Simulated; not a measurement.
**Single-point calculation of C₂H₈O₂Si**

- system: C₂H₈O₂Si, SMILES COC[SiH2]O
- method: RKS CCSD(T)-d3bj/6-31++G**

The geometry comes from this level: PBE0-D4/def2-TZVP.

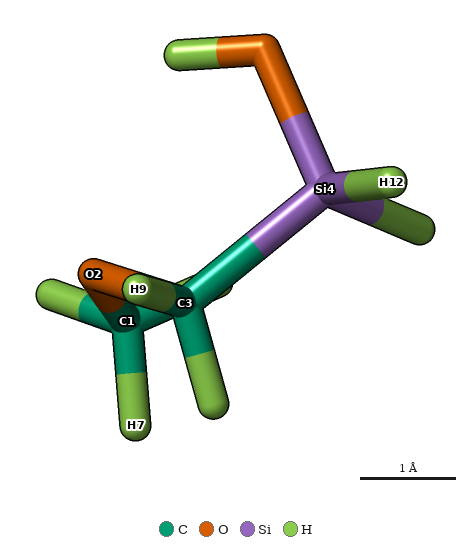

Fig. 1: The input geometry (stick view, seen at a tilt; atoms are numbered from 1 in the order of the input).

**What the run reported**

```json
{"quantity": "outcome", "value": "refused by the program"}
{"quantity": "hardware", "value": "4 threads of Arm Neoverse V2, 23 GiB of memory available, shared host"}
```

**What went wrong**

This input holds a deliberate fault: method. The program refused the input: “YAML parse error: error: line 19 column 19: hamiltonian.xc: no functional is named "CCSD(T)" …”

**Input file**
```yaml
crystal:
  periodic: [false, false, false]
  atoms:
    - {symbol: C, position_ang: [-1.275265, -0.830192, 0.931712]}
    - {symbol: O, position_ang: [-0.325472, 0.167143, 1.202808]}
    - {symbol: C, position_ang: [0.913849, -0.059254, 0.542659]}
    - {symbol: Si, position_ang: [0.809645, 0.481835, -1.274023]}
    - {symbol: O, position_ang: [-0.115535, 1.844803, -1.291679]}
    - {symbol: H, position_ang: [-1.511156, -0.899471, -0.139137]}
    - {symbol: H, position_ang: [-0.923803, -1.814493, 1.269239]}
    - {symbol: H, position_ang: [-2.183642, -0.571697, 1.476183]}
    - {symbol: H, position_ang: [1.649477, 0.570123, 1.052959]}
    - {symbol: H, position_ang: [1.242307, -1.100881, 0.669821]}
    - {symbol: H, position_ang: [0.204609, -0.569819, -2.138374]}
    - {symbol: H, position_ang: [2.164578, 0.788253, -1.801070]}
    - {symbol: H, position_ang: [-0.628992, 1.958850, -0.486497]}
basis:
  gaussian: {orbitals: "6-31++G**"}
hamiltonian: {xc: {name: CCSD(T)}, dispersion: d3bj}
scf: {lower_state_search: full}
```

Launched with:
```bash
dft run in.yaml --threads 4 --pin off --events-out ev --progress --plain --max-ram 10444MiB
```

**Output**
```
Error: YAML parse error: error: line 19 column 19: hamiltonian.xc: no functional is named "CCSD(T)"; the names, which are not case-sensitive, are SVWN5, SPW92, PBE, PBE0, PBEsol, revPBE, revPBE0, RPBE, rPW86-PBE, HSE06, wPBEh, LC-wPBE, HISS, HF, BLYP, B3LYP, B3LYP5, BHLYP, CAM-B3LYP, r2SCAN, r2SCANh, r2SCAN0, r2SCAN50, B97, wB97, wB97X, wB97X-V, B97M-V, wB97M-V, B2PLYP, B2GP-PLYP, PBE0-DH, PBE-QIDH
  --> <input>:19:19
   |
17 | basis:
18 |   gaussian: {orbitals: "6-31++G**"}
19 | hamiltonian: {xc: {name: CCSD(T)}, dispersion: d3bj}
   |                   ^ hamiltonian.xc: no functional is named "CCSD(T)"; the names, which are not case-sensitive, are SVWN5, SPW92, PBE, PBE0, PBEsol, revPBE, revPBE0, RPBE, rPW86-PBE, HSE06, wPBEh, LC-wPBE, HISS, HF, BLYP, B3LYP, B3LYP5, BHLYP, CAM-B3LYP, r2SCAN, r2SCANh, r2SCAN0, r2SCAN50, B97, wB97, wB97X, wB97X-V, B97M-V, wB97M-V, B2PLYP, B2GP-PLYP, PBE0-DH, PBE-QIDH
20 | scf: {lower_state_search: full}
   |
```

The run behind this (13 atoms in its input) lasted 0.05 s of wall time on 4 threads of Arm Neoverse V2. The machine was shared with other jobs. The program was a development build.
